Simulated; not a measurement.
# Single-point calculation, with input and output: KNa

The run: single-point calculation of KNa. Method and program: wB97X/pcseg-1, RKS.

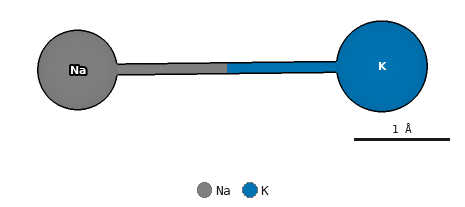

**Figure 1.** The structure (ball-and-stick view, seen at a tilt). Sticks mark near contacts.

**The input**
```yaml
crystal:
  periodic: [false, false, false]
  atoms:
    - {symbol: Na, position_ang: [0.413890, -0.429730, -1.666230]}
    - {symbol: K, position_ang: [0.219710, -2.497980, 0.773710]}
basis:
  gaussian:
    orbitals: pcseg-1.json
    ghost_atoms: [{symbol: B, position_ang: [-0.194490, 1.442580, -0.138230]}, {symbol: H, position_ang: [-0.439110, 1.485130, 1.030750]}]
hamiltonian: {xc: {name: wB97X}}
```

Run as:
```bash
dft run input.yaml --threads 1 --pin off --max-ram 2610MiB --events-out events.jsonl --progress --plain --runs-dir runs
```

**Log**
```
Functional definition: wB97X
  name "wB97X"
  parameter omega = 0.3/bohr
  parameter cx = 0.157706
  parameter cx1 = 0.726479
  parameter cx2 = 1.04760
  parameter cx3 = -5.70635
  parameter cx4 = 13.2794
  parameter css1 = -4.33879
  parameter css2 = 18.2308
  parameter css3 = -31.7430
  parameter css4 = 17.2901
  parameter cos1 = 2.37031
  parameter cos2 = -11.3995
  parameter cos3 = 6.58405
  parameter cos4 = -3.78132
  exchange = spin_sum(e_x_unif_sr(omega)*poly(b97_u_x, 1 - cx, cx1, cx2, cx3, cx4)) + cx*exact_x_sr(omega)
      + exact_x_lr(omega)
  correlation = spin_sum(e_c_pw_same_spin*poly(b97_u_same, 1, css1, css2, css3, css4))
      + integral(e_c_pw_opposite_spin*poly(b97_u_opposite, 1, cos1, cos2, cos3, cos4))
492 factors; integrals over basis functions are off by at most 7.3e-4 eV
174 factors; integrals over basis functions are off by at most 4.7e-5 eV
mean field evaluation 1: about -20738.1673 eV, gradient 3.3e0 eV
mean field evaluation 2: about -20738.2308 eV, gradient 1.3e0 eV
mean field evaluation 4: about -20738.2390 eV, gradient 4.3e-1 eV
mean field evaluation 8: about -20738.2421 eV, gradient 6.0e-3 eV
mean field -20738.24214531 eV, -762.1163419547 hartree, gradient 2.5e-5 eV, S^2 0.000000; 0 other end points of the search recorded, 0 dependent functions left out
reference -20738.24210019 eV, -762.1163402966 hartree; 15, 15 occupied and 38, 38 virtual orbitals, 492 factors
Total energy: -20738.24210019 eV, -762.1163402966 hartree
```

**Key numbers**

```json
{"quantity": "outcome", "value": "converged"}
{"quantity": "total energy", "value": "−762.116340 hartree"}
{"quantity": "basis functions", "value": "53"}
{"quantity": "SCF solution under orbital rotations", "value": "stable"}
{"quantity": "hardware", "value": "1 thread of Intel Xeon @ 2.50GHz (Skylake/Cascade Lake), 189 GiB of memory available, shared host"}
{"quantity": "wall time", "value": "9.3 s"}
{"quantity": "peak memory", "value": "0.21 GiB"}
```
